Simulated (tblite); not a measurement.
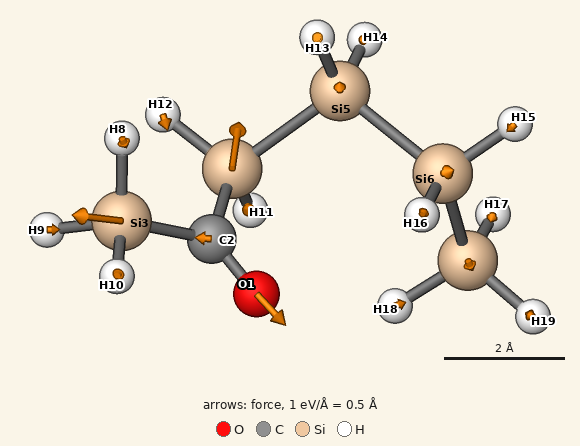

Starting geometry of CH₁₂OSi₅ with the computed forces as orange arrows. Style: ball-and-stick. Shown at a tilt.

The calculation used tblite, GFN2-xTB geometry optimisation, gas phase. 

Is this structure relaxed? If not, where do the atoms go?

It isn't relaxed: the largest force vector, on a Si atom, is 2.59 eV/Å. The final displacements have little in common with the starting forces (cosine between the two patterns 0.01). The largest move after the best rigid fit is that of an H atom, 2.80 Å. Largest moves by element: H 2.80 Å, Si 1.59 Å, O 1.54 Å, C 0.77 Å. Near-neighbour distances that change, for instance: O–Si 4.136 → 2.720 Å, O–Si 3.730 → 2.578 Å, C–Si 1.842 → 1.934 Å, C–Si 1.863 → 1.922 Å. Bond angles that change, for instance: Si–Si–H 109.1° → 124.6°, C–Si–H 112.8° → 102.4°, Si–Si–Si 108.1° → 118.0°. Among other motions, groups turn about C–Si by about 105°, Si–Si by about 70°, Si–Si by about 55°. After 275 geometry steps the energy has fallen by 0.517 eV.

Cost: the GFN2-xTB geometry optimisation behind this (19 atoms in its input) took 3.3 s of wall time on one thread of Arm Neoverse V1, with a peak memory of 0.18 GiB. The host was shared, so the time is rough.
